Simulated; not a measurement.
**TaN (WC type): which axis gives way under pressure?**

Cell and atoms of WC type TaN are relaxed at set pressures, to see how each axis shrinks. The phase is followed to these pressures whether or not it stays the stable one.

Calculated with an electronic-structure code, PBEsol, PAW files of the set soft_1, cutoff 600 eV, Fermi–Dirac smearing 0.05 eV, k-mesh 17×17×15, no spin polarisation, no spin-orbit coupling.

Reference cell, relaxed at zero pressure with PBEsol (P-6m2): a = 2.9238 Å, b = 2.9238 Å, c = 2.8706 Å, α = 90.00°, β = 90.00°, γ = 120.00°.

```csv
atom,x,y,z
Ta,0.0000,0.0000,0.0000
N,0.6667,0.3333,0.5000
```

| P (GPa) | a (Å) | c (Å) | c/a |
| --- | --- | --- | --- |
| −4.01 | 2.9356 | 2.8801 | 0.9811 |
| 0.00 | 2.9238 | 2.8706 | 0.9818 |
| 9.99 | 2.8969 | 2.8488 | 0.9834 |
| 15.00 | 2.8844 | 2.8390 | 0.9842 |
| 20.00 | 2.8727 | 2.8296 | 0.9850 |
| 29.99 | 2.8509 | 2.8121 | 0.9864 |

**Question.** Give the linear compressibility of each axis at zero pressure, and the edges at 5.00 GPa, a row left out above.

Least squares with l = l0 + l1 P + l2 P² gives for a: l0 = 2.9239 Å, l1 = −2.835e−3 Å/GPa, l2 = 1.34e−5 Å/GPa², so β = −l1/l0 = 0.969 × 10⁻³ GPa⁻¹ and the withheld edge is 2.9101 Å. The run itself gives 2.9099 Å, so the estimate misses by 0.0002 Å; the fitted rows themselves lie up to 0.0001 Å off the law.

Least squares with l = l0 + l1 P + l2 P² gives for c: l0 = 2.8707 Å, l1 = −2.283e−3 Å/GPa, l2 = 1.11e−5 Å/GPa², so β = −l1/l0 = 0.795 × 10⁻³ GPa⁻¹ and the withheld edge is 2.8595 Å. The run itself gives 2.8594 Å, so the estimate misses by 0.0001 Å, a rounding's worth.

The compressibilities add to the volume compressibility, 2β_a + β_c = 2.734 × 10⁻³ GPa⁻¹, or B0 ≈ 366 GPa; a parabola over so wide a range errs a few per cent to the stiff side. The a axis is the softest, 1.2 times as compressible as c.

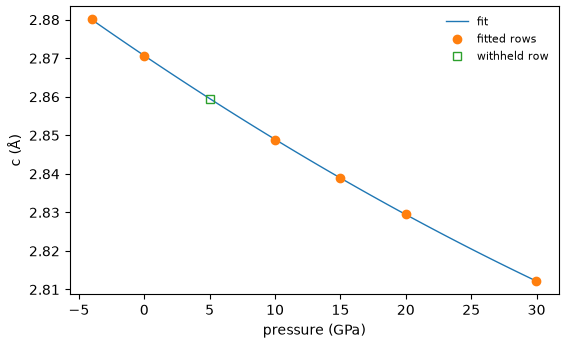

The fitted law, the rows behind it and the withheld row.

Measured cost of this study's runs, whether or not they are used above (cell relaxation, PBEsol, TaN, 2 atoms, k-mesh 17×17×15, cutoff 600 eV): 8 runs, 13 to 37 s each, on 3 threads of Intel Xeon at 2.80GHz (Skylake/Cascade Lake), shared host.

[Logs are printed without paths, hosts, clocks, repeated set-up lines and the standing remarks that a program may print on its own settings, such as how far it seeks lower states.]
